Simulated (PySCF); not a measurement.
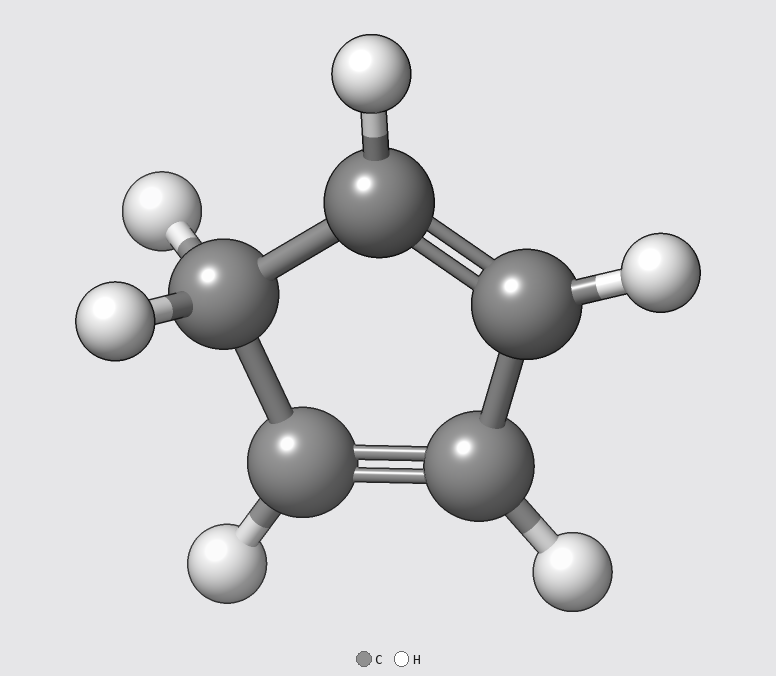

The picture shows a molecular structure as a ball-and-stick model.

Computed geometry: PBE0-D3(BJ)/def2-SVP optimisation. No frequency run is at hand to confirm it as a minimum.

> Give the formula.

C₅H₆, 11 atoms: 5 carbon and 6 hydrogen.

> How many atoms are distinct by symmetry?

6: 2 C, 2 C, 1 C, 2 H, 2 H, 2 H.

> Count the bonded pairs by element.

6 C–H, 5 C–C.

> What is its SMILES?

C1=CCC=C1

> What is the point group of this geometry?

C2v.

More results for the same structure follow; atom numbers are the same in all pictures, views and colours differ.

### Geometry

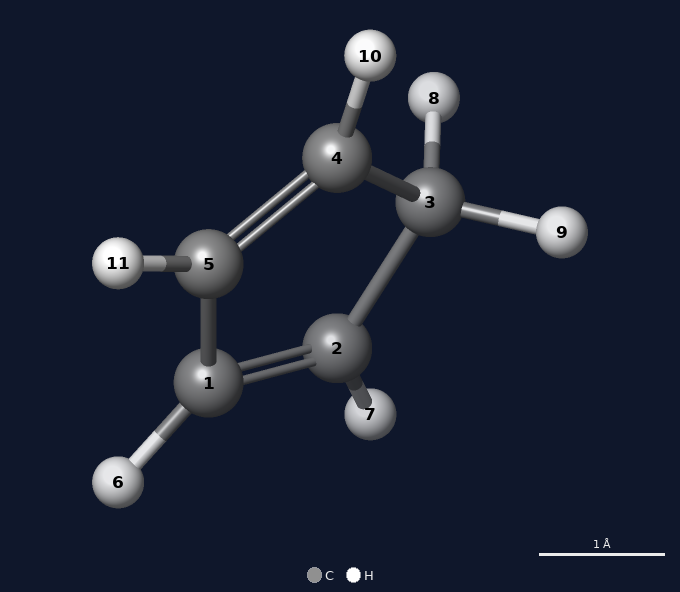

The atoms are numbered. No frequency run is at hand to confirm it as a minimum.

Give the bond lengths.

```tsv
bond	length (Å)	order
C1–C2	1.351	double
C1–C5	1.463	single
C1–H6	1.092	single
C2–C3	1.495	single
C2–H7	1.091	single
C3–C4	1.495	single
C3–H8	1.107	single
C3–H9	1.107	single
C4–C5	1.351	double
C4–H10	1.091	single
C5–H11	1.092	single
```

### Ring current

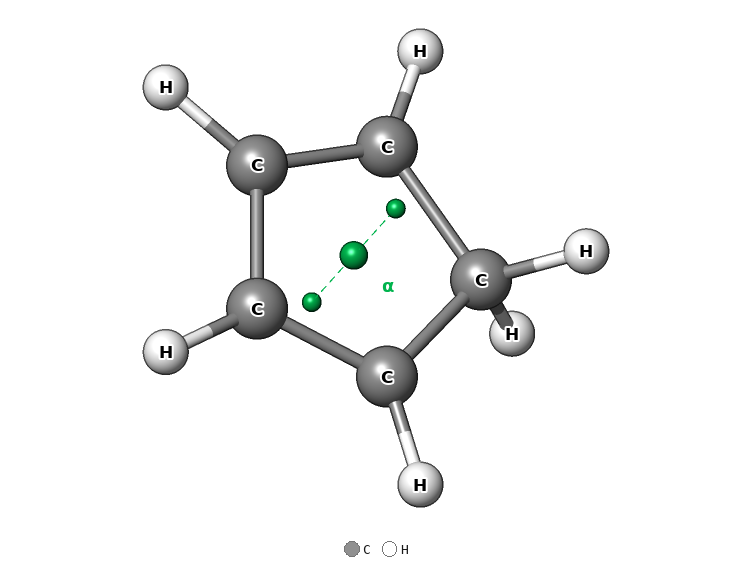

The small points mark where nucleus-independent chemical shifts (NICS) were computed: at the centre of each lettered ring and 1 Å above and below it. No frequency run is at hand to confirm it as a minimum. Level of theory: GIAO PBE0/pcSseg-1 NMR shielding, non-relativistic, IEF-PCM chloroform (PySCF 2.14.0).

Give NICS(0), NICS(1) and the out-of-plane component NICS(1)zz for each ring (means of the two sides).

| ring | members | NICS(0) | NICS(1) | NICS(1)zz |
| --- | --- | --- | --- | --- |
| α | C5 | −3.5 | −6.2 | −13.7 |

Values in ppm.

### Excitation

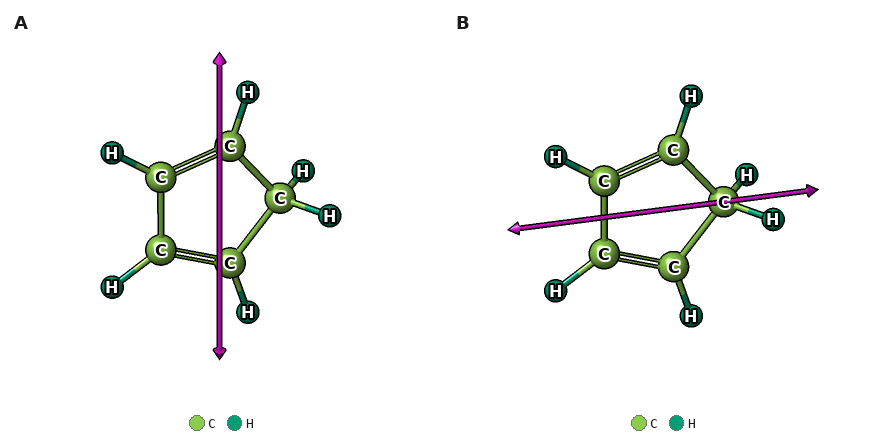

The double arrows show the directions of two transition dipoles from the ground state (lengths mean nothing). No frequency run is at hand to confirm it as a minimum. Method: TDDFT CAM-B3LYP/def2-SVPD, vertical, IEF-PCM chloroform (non-equilibrium linear response), core orbitals frozen in the response (PySCF 2.14.0).

> One belongs to singlet state 1 and one to singlet state 3. Which is which?

A: state 1, 5.12 eV (242 nm), oscillator strength 0.11, mainly HOMO → LUMO (weight 0.99).
B: state 3, 6.95 eV (178 nm), oscillator strength 0.018, mainly HOMO−1 → LUMO (weight 0.59).

### Levels of theory compared

No frequency run is at hand to confirm it as a minimum. Program: PySCF 2.14.0.

At this fixed geometry, give HOMO energy (eV) at these levels: BHandHLYP/aug-pcX-1 (pcseg-1 on H); CAM-B3LYP/def2-SVPD; CAM-B3LYP/def2-SVPD in chloroform (IEF-PCM); PBE0/pcSseg-1 in chloroform (IEF-PCM).

```
                                      level  HOMO energy (eV)
         BHandHLYP/aug-pcX-1 (pcseg-1 on H)             −7.19
                        CAM-B3LYP/def2-SVPD             −7.63
CAM-B3LYP/def2-SVPD in chloroform (IEF-PCM)             −7.64
      PBE0/pcSseg-1 in chloroform (IEF-PCM)             −6.40
```

Run times: 5 timed runs behind this (inputs of 11 atoms) took 10 to 17 s of wall time each (median 14 s), on one thread (processor not recorded). Of these: PBE0/pcSseg-1 NMR shielding, 10 s; PBE0-D3(BJ)/def2-SVP geometry optimisation, 12 s; TDDFT CAM-B3LYP/def2-SVPD (2 runs), 15 to 17 s each. This isn't a like-for-like benchmark.
